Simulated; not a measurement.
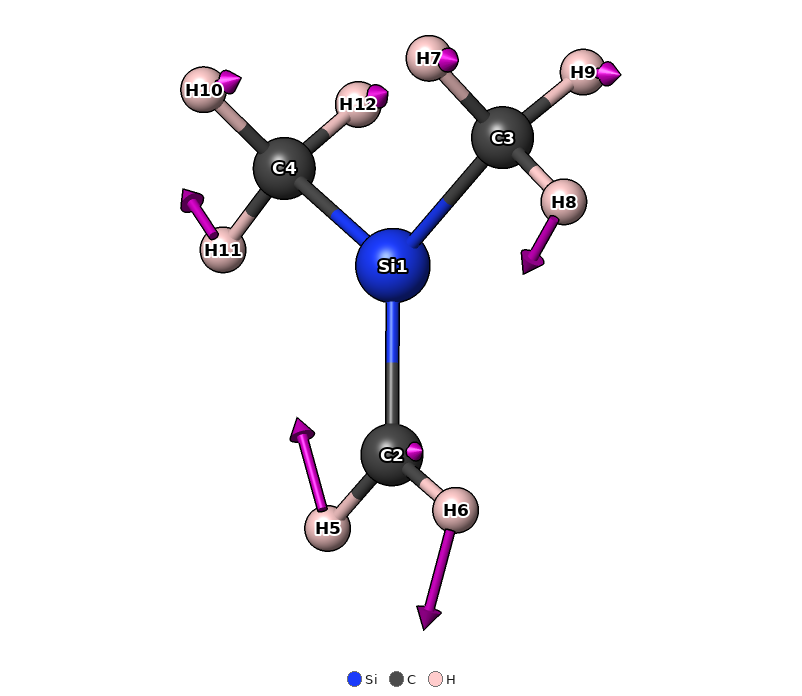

The arrows show one normal mode. Harmonic vibrations computed with RKS PBE0-D4/def2-TZVP at a stationary point of the same level.

> What kind of motion is it?

Mostly H–C–Si bending.

> At what wavenumber does it lie?

649 cm⁻¹; it is mode 8 of 30 counted from the lowest.

Time and hardware: the PBE0-D4/def2-TZVP vibrational analysis behind this (12 atoms in its input) took 37 s (wall time) on 8 threads of Intel Xeon 6975P-C. The host was shared, and the program was a development build.
